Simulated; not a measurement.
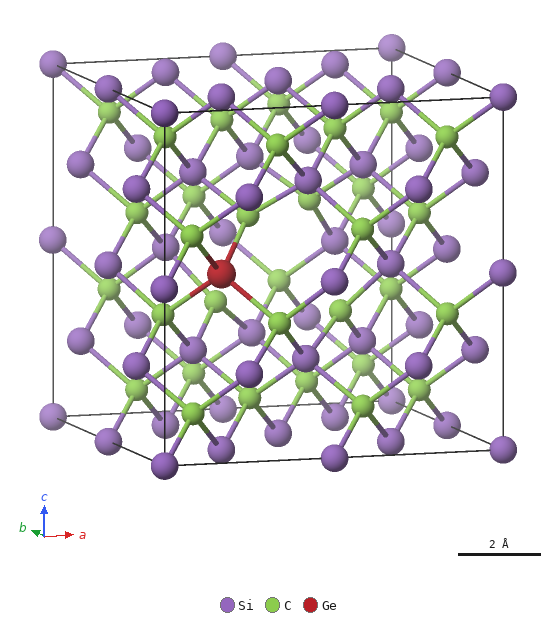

Fig. 1: The input geometry (ball-and-stick view of the cell of the calculation, seen slightly off an axis). An atom can appear more than once, as a periodic image.

**Run report: GeSi₃₀C₃₂ (charge +1), nudged elastic band (part 1 of 4)**

GeSi₃₀C₃₂ (defect cell, 63 atoms in the cell, total charge +1), computed with DFT, PBEsol, PAW, plane waves.

## The input
```yaml
crystal:
  lattice:
    - [8.713706, 0.000000, 0.000000]
    - [0.000000, 8.713706, 0.000000]
    - [0.000000, 0.000000, 8.713706]
  atoms:
    - { symbol: Si, position: [0.999618, 0.999911, 0.999814] }
    - { symbol: Si, position: [0.998162, 0.998519, 0.501521] }
    - { symbol: Si, position: [0.999018, 0.501670, 0.999006] }
    - { symbol: Si, position: [0.998233, 0.501109, 0.499368] }
    - { symbol: Si, position: [0.501362, 0.999304, 0.999008] }
    - { symbol: Si, position: [0.500844, 0.998500, 0.499320] }
    - { symbol: Si, position: [0.499708, 0.500009, 0.999659] }
    - { symbol: Si, position: [0.249498, 0.249797, 0.999376] }
    - { symbol: Si, position: [0.249273, 0.750085, 0.999782] }
    - { symbol: Si, position: [0.249893, 0.750086, 0.503551] }
    - { symbol: Si, position: [0.749786, 0.249569, 0.999873] }
    - { symbol: Si, position: [0.749722, 0.250223, 0.503613] }
    - { symbol: Si, position: [0.750068, 0.750364, 0.998615] }
    - { symbol: Si, position: [0.749301, 0.749511, 0.498861] }
    - { symbol: Si, position: [0.249647, 0.998877, 0.248570] }
    - { symbol: Si, position: [0.249227, 0.998944, 0.750394] }
    - { symbol: Si, position: [0.247912, 0.498380, 0.246900] }
    - { symbol: Si, position: [0.249895, 0.505924, 0.751222] }
    - { symbol: Si, position: [0.749675, 0.999589, 0.249321] }
    - { symbol: Si, position: [0.750062, 0.998735, 0.750083] }
    - { symbol: Si, position: [0.749662, 0.504128, 0.249690] }
    - { symbol: Si, position: [0.750001, 0.498859, 0.750365] }
    - { symbol: Si, position: [0.998612, 0.249968, 0.248592] }
    - { symbol: Si, position: [0.998621, 0.249543, 0.750470] }
    - { symbol: Si, position: [0.999281, 0.749968, 0.249285] }
    - { symbol: Si, position: [0.998496, 0.750301, 0.750088] }
    - { symbol: Si, position: [0.498091, 0.248218, 0.246927] }
    - { symbol: Si, position: [0.505638, 0.250149, 0.751217] }
    - { symbol: Si, position: [0.503865, 0.750012, 0.249636] }
    - { symbol: Si, position: [0.498597, 0.750290, 0.750295] }
    - { symbol: C, position: [0.124783, 0.125081, 0.124742] }
    - { symbol: C, position: [0.120073, 0.120431, 0.629249], spin: 0.125 }
    - { symbol: C, position: [0.123539, 0.626398, 0.123344] }
    - { symbol: C, position: [0.123855, 0.625681, 0.625198] }
    - { symbol: C, position: [0.626077, 0.123828, 0.123401] }
    - { symbol: C, position: [0.625416, 0.124094, 0.625217] }
    - { symbol: C, position: [0.625313, 0.625634, 0.123791] }
    - { symbol: C, position: [0.637101, 0.637334, 0.638255], spin: 0.125 }
    - { symbol: C, position: [0.374454, 0.374768, 0.123890] }
    - { symbol: C, position: [0.366722, 0.366988, 0.641944], spin: 0.125 }
    - { symbol: C, position: [0.373970, 0.875210, 0.123615] }
    - { symbol: C, position: [0.375007, 0.875829, 0.625342] }
    - { symbol: C, position: [0.874912, 0.374300, 0.123662] }
    - { symbol: C, position: [0.875529, 0.375296, 0.625434] }
    - { symbol: C, position: [0.874791, 0.875117, 0.124546] }
    - { symbol: C, position: [0.874521, 0.874741, 0.625167] }
    - { symbol: C, position: [0.378740, 0.119886, 0.370360], spin: 0.125 }
    - { symbol: C, position: [0.373993, 0.124562, 0.875109] }
    - { symbol: C, position: [0.360611, 0.638261, 0.360245], spin: 0.125 }
    - { symbol: C, position: [0.374995, 0.626595, 0.876555] }
    - { symbol: C, position: [0.875337, 0.124485, 0.373867] }
    - { symbol: C, position: [0.874430, 0.124722, 0.875389] }
    - { symbol: C, position: [0.874800, 0.626236, 0.374862] }
    - { symbol: C, position: [0.875304, 0.625464, 0.875305] }
    - { symbol: C, position: [0.119641, 0.379053, 0.370411], spin: 0.125 }
    - { symbol: C, position: [0.124311, 0.374318, 0.875147] }
    - { symbol: C, position: [0.124110, 0.875662, 0.373849] }
    - { symbol: C, position: [0.124428, 0.874741, 0.875333] }
    - { symbol: C, position: [0.637805, 0.360996, 0.360400], spin: 0.125 }
    - { symbol: C, position: [0.626281, 0.375243, 0.876633] }
    - { symbol: C, position: [0.626030, 0.875037, 0.374884] }
    - { symbol: C, position: [0.625155, 0.875600, 0.875287] }
    - { symbol: Ge, position: [0.250113, 0.250361, 0.497496], spin: 0.125 }
  symmetry: { detect: false }
kpoints:
  mp_grid: { grid: [1, 1, 1], shift: [0.25, 0.25, 0.25] }
hamiltonian:
  xc: pbesol
total_charge: 1
magnetization:
  spin_polarized: true
scf:
  occupations: { method: fermi_dirac, width: 0.01 }
neb:
  images: 5
  f_tol: 0.06
  max_iterations: 90
  relax_end_points: true
  final_atoms:
    - { symbol: Si, position: [0.999618, 0.999911, 0.999814] }
    - { symbol: Si, position: [0.998162, 0.998519, 0.501521] }
    - { symbol: Si, position: [0.999018, 0.501670, 0.999006] }
    - { symbol: Si, position: [0.998233, 0.501109, 0.499368] }
    - { symbol: Si, position: [0.501362, 0.999304, 0.999008] }
    - { symbol: Si, position: [0.500844, 0.998500, 0.499320] }
    - { symbol: Si, position: [0.499708, 0.500009, 0.999659] }
    - { symbol: Si, position: [0.249498, 0.249797, 0.999376] }
    - { symbol: Si, position: [0.249273, 0.750085, 0.999782] }
    - { symbol: Si, position: [0.249893, 0.750086, 0.503551] }
    - { symbol: Si, position: [0.749786, 0.249569, 0.999873] }
    - { symbol: Si, position: [0.749722, 0.250223, 0.503613] }
    - { symbol: Si, position: [0.750068, 0.750364, 0.998615] }
    - { symbol: Si, position: [0.749301, 0.749511, 0.498861] }
    - { symbol: Si, position: [0.249647, 0.998877, 0.248570] }
    - { symbol: Si, position: [0.249227, 0.998944, 0.750394] }
    - { symbol: Si, position: [0.247912, 0.498380, 0.246900] }
    - { symbol: Si, position: [0.249895, 0.505924, 0.751222] }
    - { symbol: Si, position: [0.749675, 0.999589, 0.249321] }
    - { symbol: Si, position: [0.750062, 0.998735, 0.750083] }
    - { symbol: Si, position: [0.749662, 0.504128, 0.249690] }
    - { symbol: Si, position: [0.750001, 0.498859, 0.750365] }
    - { symbol: Si, position: [0.998612, 0.249968, 0.248592] }
    - { symbol: Si, position: [0.998621, 0.249543, 0.750470] }
    - { symbol: Si, position: [0.999281, 0.749968, 0.249285] }
    - { symbol: Si, position: [0.998496, 0.750301, 0.750088] }
    - { symbol: Si, position: [0.498091, 0.248218, 0.246927] }
    - { symbol: Si, position: [0.505638, 0.250149, 0.751217] }
    - { symbol: Si, position: [0.503865, 0.750012, 0.249636] }
    - { symbol: Si, position: [0.498597, 0.750290, 0.750295] }
    - { symbol: C, position: [0.124783, 0.125081, 0.124742] }
    - { symbol: C, position: [0.120073, 0.120431, 0.629249], spin: 0.125 }
    - { symbol: C, position: [0.123539, 0.626398, 0.123344] }
    - { symbol: C, position: [0.123855, 0.625681, 0.625198] }
    - { symbol: C, position: [0.626077, 0.123828, 0.123401] }
    - { symbol: C, position: [0.625416, 0.124094, 0.625217] }
    - { symbol: C, position: [0.625313, 0.625634, 0.123791] }
    - { symbol: C, position: [0.637101, 0.637334, 0.638255], spin: 0.125 }
    - { symbol: C, position: [0.374454, 0.374768, 0.123890] }
    - { symbol: C, position: [0.366722, 0.366988, 0.641944], spin: 0.125 }
    - { symbol: C, position: [0.373970, 0.875210, 0.123615] }
    - { symbol: C, position: [0.375007, 0.875829, 0.625342] }
    - { symbol: C, position: [0.874912, 0.374300, 0.123662] }
    - { symbol: C, position: [0.875529, 0.375296, 0.625434] }
    - { symbol: C, position: [0.874791, 0.875117, 0.124546] }
    - { symbol: C, position: [0.874521, 0.874741, 0.625167] }
    - { symbol: C, position: [0.378740, 0.119886, 0.370360], spin: 0.125 }
    - { symbol: C, position: [0.373993, 0.124562, 0.875109] }
    - { symbol: C, position: [0.360611, 0.638261, 0.360245], spin: 0.125 }
    - { symbol: C, position: [0.374995, 0.626595, 0.876555] }
    - { symbol: C, position: [0.875337, 0.124485, 0.373867] }
    - { symbol: C, position: [0.874430, 0.124722, 0.875389] }
    - { symbol: C, position: [0.874800, 0.626236, 0.374862] }
    - { symbol: C, position: [0.875304, 0.625464, 0.875305] }
    - { symbol: C, position: [0.119641, 0.379053, 0.370411], spin: 0.125 }
    - { symbol: C, position: [0.124311, 0.374318, 0.875147] }
    - { symbol: C, position: [0.124110, 0.875662, 0.373849] }
    - { symbol: C, position: [0.124428, 0.874741, 0.875333] }
    - { symbol: C, position: [0.637805, 0.360996, 0.360400], spin: 0.125 }
    - { symbol: C, position: [0.626281, 0.375243, 0.876633] }
    - { symbol: C, position: [0.626030, 0.875037, 0.374884] }
    - { symbol: C, position: [0.625155, 0.875600, 0.875287] }
    - { symbol: Ge, position: [0.500000, 0.500000, 0.500000], spin: 0.125 }
```

Run as:
```bash
dft run in.yaml --threads 4 --pin off --max-ram 61750MiB --runs-dir r --events-out ev --progress --plain --backend cuda --devices 0, --max-vram 37GiB
```

## Output
```
Pseudopotentials: kind: paw
Functional definition: PBEsol
  exchange = pbesol_x
  correlation = pbesol_c
parallel-image band execution: 3 concurrent image workers
NEB image 0
Crystal: 63 atoms, lattice volume = 661.620 Å³
Basis set: ecut = 420 eV, 13037 PW (Γ), exchange–correlation on 120×120×120 points (8 copies of the dense FFT grid, shifted against one another)
Bands: 194, of which v1, the nominal top of the filled ones, is band 131 counted from 1 (130 counted from 0)
Symmetry: 1 space group operations
k-points: 1
Non-local potential: Si, projectors of the file, l = 0: 2, l = 1: 2, l = 2: 2
Non-local potential: C, projectors of the file, l = 0: 2, l = 1: 2, l = 2: 1
Non-local potential: Ge, projectors of the file, l = 0: 2, l = 1: 2, l = 2: 3, l = 3: 1
PAW form: soft (Blöchl's): semilocal exchange-correlation on the pseudo side does not see the compensation charge
PAW frozen core: Si, regenerated for the run's functional, and the local potential with it (the file was generated under x = pbe(κ = 0.804, μ = 0.2195149727645171), c = pbe(β = 0.06672455060314922))
PAW frozen core: C, regenerated for the run's functional, and the local potential with it (the file was generated under x = pbe(κ = 0.804, μ = 0.2195149727645171), c = pbe(β = 0.06672455060314922))
PAW frozen core: Ge, regenerated for the run's functional, and the local potential with it (the file was generated under x = pbe(κ = 0.804, μ = 0.2195149727645171), c = pbe(β = 0.06672455060314922))
PAW one-centre angular grid: Si, 110 points (default); XC on 64 Gauss nodes
PAW one-centre angular grid: C, 110 points (default); XC on 64 Gauss nodes
PAW one-centre angular grid: Ge, 590 points (default); XC on 64 Gauss nodes
Initial density: superposition of atomic densities (chi_scale 0.1, normalization cell)
Starting moments: Σ|m| = 1 μB on 8 of 63 sites
Initial wavefunctions: pseudopotential atomic-orbital guess
Functional: x = pbesol(κ = 0.804, μ = 0.12345679012345678), c = pbesol(β = 0.046)
SCF iter   1: F=—  HF=-30861.863475 eV  |F-HF|=—  |Δ(HF+E_count)|=         —  Δρ=7.37e-2 (↑7.33e-2 ↓7.37e-2)  dr2=1.72e2  dr2_m=2.33e-1  M=0.995 μB ∫|m|=1.097 μB  β_m=0.30  ethr=3.10e-3  ⟨swp⟩=6.0  Hψ=1754  notcnv=0  defer=58
preconditioner: auto → Resta (q_TF=auto, 2.336 Å⁻¹)  ε∞=4.1  [insulator: Δε(μ)=0.119 eV  Ē_g=13.247 eV  σ=0.010 eV  W_gap=0.99  n_scr=146 (ndim 8)  ℏωp=23.3 eV  f_vac=0.000  D(μ)=0.52/eV (n_scr^D=0)  ε∞_Penn≈4.1]
spin=Collinear: Resta preconditioning applied to the charge; magnetization (m = ρ↑ − ρ↓) channel mixes plain (no charge-response kernel on spin).
SCF iter   2: F=—  HF=-30825.060150 eV  |F-HF|=—  |Δ(HF+E_count)|=    3.68e1  Δρ=4.12e-2 (↑4.07e-2 ↓4.12e-2)  dr2=5.13e1  dr2_m=1.39e-1  M=1.000 μB ∫|m|=1.118 μB  β_m=0.30  ethr=3.10e-3  ⟨swp⟩=3.0  Hψ=712  notcnv=0  defer=116
SCF iter   3: F=—  HF=-30810.005058 eV  |F-HF|=—  |Δ(HF+E_count)|=    1.51e1  Δρ=1.44e-2 (↑1.40e-2 ↓1.44e-2)  dr2=3.17e0  dr2_m=6.54e-2  M=1.000 μB ∫|m|=1.129 μB  β_m=0.30  ethr=3.10e-3  ⟨swp⟩=3.0  Hψ=543  notcnv=0  defer=116
SCF iter   4: F=—  HF=-30809.326736 eV  |F-HF|=—  |Δ(HF+E_count)|=   6.78e-1  Δρ=5.93e-3 (↑5.93e-3 ↓5.93e-3)  dr2=5.79e-1  dr2_m=3.67e-2  M=1.000 μB ∫|m|=1.116 μB  β_m=0.30  ethr=1.22e-3  ⟨swp⟩=3.0  Hψ=476  notcnv=0  defer=113
SCF iter   5: F=—  HF=-30809.269865 eV  |F-HF|=—  |Δ(HF+E_count)|=   5.69e-2  Δρ=2.50e-3 (↑2.50e-3 ↓2.47e-3)  dr2=5.25e-2  dr2_m=2.24e-2  M=1.000 μB ∫|m|=1.120 μB  β_m=0.30  ethr=2.22e-4  ⟨swp⟩=3.0  Hψ=490  notcnv=0  defer=113
SCF iter   6: F=—  HF=-30809.284427 eV  |F-HF|=—  |Δ(HF+E_count)|=   1.46e-2  Δρ=1.70e-3 (↑1.70e-3 ↓1.64e-3)  dr2=8.41e-3  dr2_m=1.34e-2  M=1.000 μB ∫|m|=1.121 μB  β_m=0.30  ethr=2.01e-5  ⟨swp⟩=2.5  Hψ=526  notcnv=0  defer=113
SCF iter   7: F=—  HF=-30809.294450 eV  |F-HF|=—  |Δ(HF+E_count)|=   1.00e-2  Δρ=1.25e-3 (↑1.25e-3 ↓1.17e-3)  dr2=2.10e-3  dr2_m=7.94e-3  M=1.000 μB ∫|m|=1.122 μB  β_m=0.30  ethr=3.22e-6  ⟨swp⟩=2.5  Hψ=585  notcnv=0  defer=114
Mixer restart at iter 7: flushing history
spin-set hold released at iteration 7 (site moments contracting): the magnetisation degrees of freedom join the quasi-Newton model from the next iteration; the mixer history was flushed
SCF iter   8: F=—  HF=-30809.300413 eV  |F-HF|=—  |Δ(HF+E_count)|=   5.96e-3  Δρ=9.48e-4 (↑9.48e-4 ↓9.05e-4)  dr2=1.31e-3  dr2_m=4.68e-3  M=1.000 μB ∫|m|=1.122 μB  β_m=0.65  ethr=8.05e-7  ⟨swp⟩=2.5  Hψ=502  notcnv=0  defer=114
SCF iter   9: F=—  HF=-30809.306966 eV  |F-HF|=—  |Δ(HF+E_count)|=   6.55e-3  Δρ=9.23e-5 (↑9.23e-5 ↓8.14e-5)  dr2=1.32e-4  dr2_m=2.85e-5  M=1.000 μB ∫|m|=1.126 μB  β_m=0.78  ethr=5.01e-7  ⟨swp⟩=3.0  Hψ=632  notcnv=0  defer=114
SCF iter  10: F=—  HF=-30809.308352 eV  |F-HF|=—  |Δ(HF+E_count)|=   1.39e-3  Δρ=7.27e-5 (↑7.27e-5 ↓5.66e-5)  dr2=2.18e-4  dr2_m=4.85e-6  M=1.000 μB ∫|m|=1.126 μB  β_m=0.70  ethr=5.06e-8  ⟨swp⟩=2.0  Hψ=533  notcnv=0  defer=114
SCF iter  11: F=—  HF=-30809.308330 eV  |F-HF|=—  |Δ(HF+E_count)|=   2.21e-5  Δρ=2.38e-5 (↑1.90e-5 ↓2.38e-5)  dr2=1.43e-5  dr2_m=1.28e-6  M=1.000 μB ∫|m|=1.126 μB  β_m=0.69  ethr=5.06e-8  ⟨swp⟩=2.0  Hψ=469  notcnv=0  defer=114
SCF iter  12: F=—  HF=-30809.307476 eV  |F-HF|=—  |Δ(HF+E_count)|=   8.54e-4  Δρ=1.01e-5 (↑6.31e-6 ↓1.01e-5)  dr2=9.67e-7  dr2_m=2.95e-7  M=1.000 μB ∫|m|=1.126 μB  β_m=0.75  ethr=5.48e-9  ⟨swp⟩=2.0  Hψ=588  notcnv=0  defer=114
SCF iter  13: F=—  HF=-30809.307477 eV  |F-HF|=—  |Δ(HF+E_count)|=   5.66e-7  Δρ=7.41e-6 (↑7.41e-6 ↓3.95e-6)  dr2=1.13e-6  dr2_m=1.02e-7  M=1.000 μB ∫|m|=1.126 μB  β_m=0.70  ethr=3.70e-10  ⟨swp⟩=2.0  Hψ=533  notcnv=0  defer=114
SCF iter  14: F=—  HF=-30809.307477 eV  |F-HF|=—  |Δ(HF+E_count)|=   5.33e-8  Δρ=3.48e-6 (↑2.79e-6 ↓3.48e-6)  dr2=1.13e-7  dr2_m=4.60e-8  M=1.000 μB ∫|m|=1.126 μB  β_m=0.70  ethr=3.70e-10  ⟨swp⟩=2.0  Hψ=468  notcnv=0  defer=114
iter 15 did not close the SCF: its close was put off for a magnetic moment that had not settled (scf_convergence_deferred on its scf_iter line)
SCF iter  15: F=-30809.307477 eV  HF=-30809.307477 eV  |F-HF|=1.15e-8  |Δ(HF+E_count)|=   6.36e-8  Δρ=1.97e-6 (↑1.97e-6 ↓1.86e-6)  dr2=1.35e-8  dr2_m=2.02e-8  M=1.000 μB ∫|m|=1.126 μB  β_m=0.85  ethr=3.83e-11  ⟨swp⟩=4.0  Hψ=935  notcnv=0
iter 16 did not close the SCF: its close was put off for a magnetic moment that had not settled (scf_convergence_deferred on its scf_iter line)
SCF iter  16: F=-30809.307477 eV  HF=-30809.307477 eV  |F-HF|=5.63e-9  |Δ(HF+E_count)|=   4.57e-8  Δρ=1.22e-6 (↑1.19e-6 ↓1.22e-6)  dr2=1.54e-8  dr2_m=7.25e-9  M=1.000 μB ∫|m|=1.126 μB  β_m=0.91  ethr=5.19e-12  ⟨swp⟩=1.0  Hψ=939  notcnv=0
iter 17 did not close the SCF: its close was put off for a magnetic moment that had not settled (scf_convergence_deferred on its scf_iter line)
SCF iter  17: F=-30809.307477 eV  HF=-30809.307477 eV  |F-HF|=6.28e-9  |Δ(HF+E_count)|=   2.15e-8  Δρ=7.02e-7 (↑7.02e-7 ↓4.99e-7)  dr2=7.66e-9  dr2_m=1.42e-9  M=1.000 μB ∫|m|=1.126 μB  β_m=0.82  ethr=5.19e-12  ⟨swp⟩=1.0  Hψ=933  notcnv=0
NSCF: frozen V_eff on 1 k-points
NEB image 6
preconditioner: auto → Resta (q_TF=auto, 2.336 Å⁻¹)  ε∞=4.1  [insulator: Δε(μ)=0.124 eV  Ē_g=13.175 eV  σ=0.010 eV  W_gap=1.00  n_scr=146 (ndim 8)  ℏωp=23.3 eV  f_vac=0.000  D(μ)=0.41/eV (n_scr^D=0)  ε∞_Penn≈4.1]
spin=Collinear: Resta preconditioning applied to the charge; magnetization (m = ρ↑ − ρ↓) channel mixes plain (no charge-response kernel on spin).
Mixer restart at iter 7: flushing history
spin-set hold released at iteration 7 (site moments contracting): the magnetisation degrees of freedom join the quasi-Newton model from the next iteration; the mixer history was flushed
NSCF: frozen V_eff on 1 k-points
NEB end point (image 0): max|allowed force component| = 2.649e-2 eV/Å (the criterion of neb.relax_end_points is 1.200e-2)
NEB end point (image 6): max|allowed force component| = 1.683e0 eV/Å (the criterion of neb.relax_end_points is 1.200e-2)
NEB image 0, for its relaxation
Initial density: handed on by an earlier stage of this run
Starting moments: Σ|m| = 1 μB on 8 of 63 sites; this step starts from the density that it was given
Initial wavefunctions: those handed on with the density
preconditioner: auto → Resta (q_TF=auto, 2.336 Å⁻¹)  ε∞=4.8  [insulator: Δε(μ)=0.646 eV  Ē_g=11.757 eV  σ=0.010 eV  W_gap=1.00  n_scr=146 (ndim 8)  ℏωp=22.9 eV  f_vac=0.000  D(μ)=0.00/eV (n_scr^D=0)  ε∞_Penn≈4.8]
spin=Collinear: Resta preconditioning applied to the charge; magnetization (m = ρ↑ − ρ↓) channel mixes plain (no charge-response kernel on spin).
NEB image 0, for its relaxation
preconditioner: auto → Resta (q_TF=auto, 2.336 Å⁻¹)  ε∞=4.8  [insulator: Δε(μ)=0.645 eV  Ē_g=11.756 eV  σ=0.010 eV  W_gap=1.00  n_scr=146 (ndim 8)  ℏωp=22.9 eV  f_vac=0.000  D(μ)=0.00/eV (n_scr^D=0)  ε∞_Penn≈4.8]
spin=Collinear: Resta preconditioning applied to the charge; magnetization (m = ρ↑ − ρ↓) channel mixes plain (no charge-response kernel on spin).
NEB image 0, for its relaxation
spin=Collinear: Resta preconditioning applied to the charge; magnetization (m = ρ↑ − ρ↓) channel mixes plain (no charge-response kernel on spin).
NEB image 0
spin=Collinear: Resta preconditioning applied to the charge; magnetization (m = ρ↑ − ρ↓) channel mixes plain (no charge-response kernel on spin).
NSCF: frozen V_eff on 1 k-points
NEB end point (image 0): relaxed in 15 SCF iterations, 0.000228 eV lower, largest move of an atom 0.005 Å; moment 1.000 (absolute 1.129) to 1.000 (absolute 1.129) μB; not tested for a saddle point
```

The PBEsol path search behind this (63 atoms in its input) needed 8.6 min of wall time on one NVIDIA H100 GPU, with 4 threads of AMD EPYC 7R13. The host was shared with other jobs. The program was a development build.
